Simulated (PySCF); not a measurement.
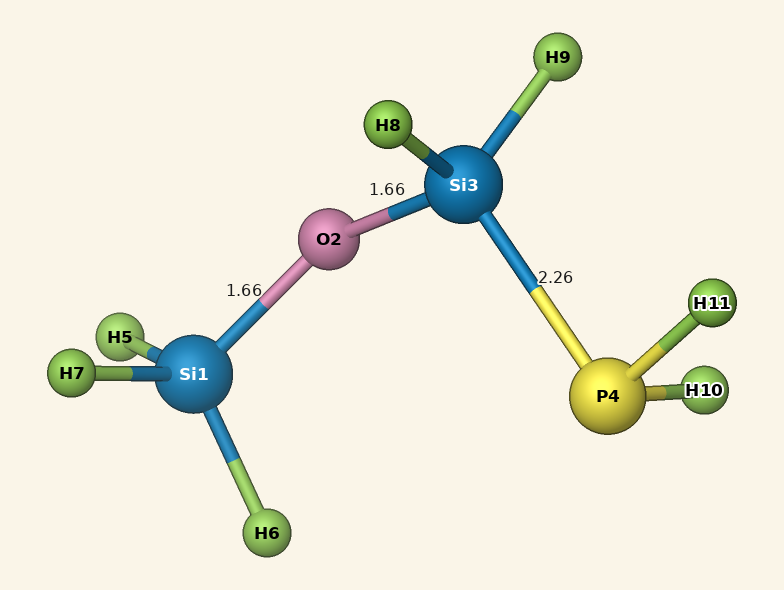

The numbers beside the sticks are distances in Å. Sticks don't show bond order. The computed structure is the end point of a PBE0-D3(BJ)/def2-SVP optimisation. No frequency run is at hand to confirm it as a minimum.

Q: Which of the marked bonds are single, double, triple or aromatic?

A: Si1–O2 single; O2–Si3 single; Si3–P4 single.

Q: Give the structure as SMILES.

A: [SiH3]O[SiH2]P

Time and hardware: the PBE0-D3(BJ)/def2-SVP geometry optimisation behind this (11 atoms in its input) took 33 s of wall time on one thread (processor not recorded).
